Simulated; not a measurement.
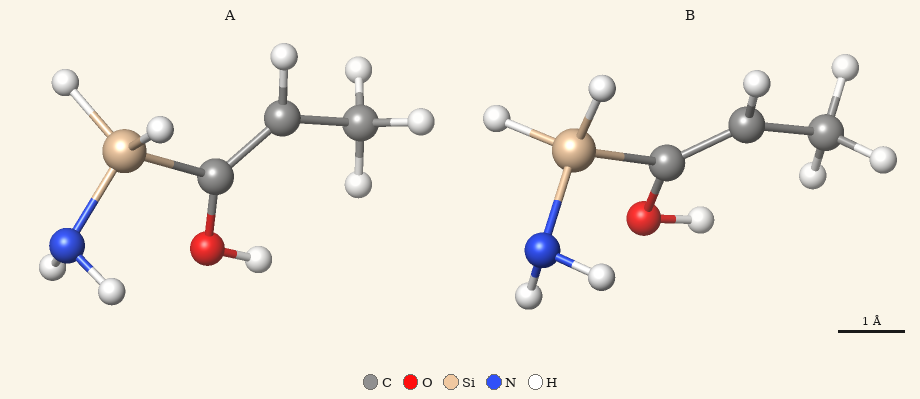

Two geometries of C3H9NOSi, drawn at one scale. One is the start of a relaxation, the other its converged end. A ball-and-stick model, seen from a free direction.

Level of theory: RKS revPBE-D4/STO-3G. Set-up: no spin polarisation; force threshold 0.02 eV/Å; at most 40 steps.

> Which geometry has the lower energy?

Structure B is the relaxed one. The run prepares the start of a later molecular dynamics calculation, from a guessed geometry. The largest move after the best rigid fit is that of an H atom, 0.89 Å. Largest moves by element: H 0.89 Å, O 0.86 Å, N 0.48 Å, C 0.33 Å, Si 0.26 Å. Some distances before and after: C–O 1.301 → 1.427 Å, N–Si 1.706 → 1.810 Å, H–N 1.009 → 1.070 Å, C–H 1.054 → 1.112 Å. Among the angles between lasting bonds that change: C–O–H 112.5° → 103.1°, C–Si–N 106.8° → 114.5°, H–C–H 112.3° → 107.1°. Among other motions, groups turn about C–Si by about 55°. The energy falls by 23.4 kcal/mol in 24 accepted moves (27 points after the start). The largest force component goes from 5.1 to 0.016 eV/Å. The line search rejected the trial steps at points 14, 15, 22 of the run, counted from 0. The forces were under the threshold at step 6 (counted from 0), but the run went on from there.

Limits of the set-up: STO-3G is a minimal basis, so the numbers are rough.

Time and hardware: the revPBE-D4/STO-3G relaxation behind this (15 atoms in its input) took 83 s of wall time on one thread of Arm Neoverse V1, with a peak memory of 0.14 GiB. Launch command: `dft run input.yaml --threads 1 --pin off --max-ram 2048MiB --backend cpu --events-out ev --progress --plain --runs-dir out`. The host was shared, so the time is rough. The program was a development build.
